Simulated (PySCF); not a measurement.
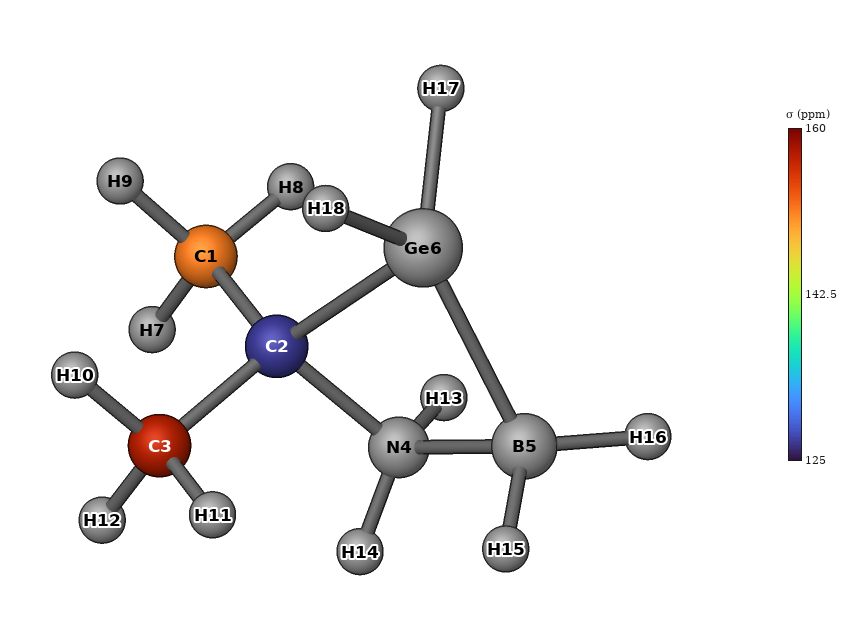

Atoms are coloured by their isotropic NMR shieldings (C only, the others grey). The geometry was computed by an optimisation with GFN2-xTB. No frequency run is at hand to confirm it as a minimum. Properties computed with GIAO PBE0/pcSseg-1 NMR shielding, non-relativistic, gas phase (PySCF 2.14.0).

Give the isotropic NMR shieldings of the C atoms atom by atom.

| atom | σ (ppm) |
| --- | --- |
| C1 | 151.4 |
| C2 | 127.1 |
| C3 | 156.7 |

The geometry is semi-empirical. Around B, Ge such bond lengths and angles can be off by a tenth of an ångström or more and by several degrees, and values that hang on the shape move with them.

Time and hardware: the PBE0/pcSseg-1 NMR shielding run behind this (18 atoms in its input) took 59 s (wall time) on one thread of Arm Neoverse N1, with a peak memory of 0.77 GiB. The host was shared, so the time is rough.
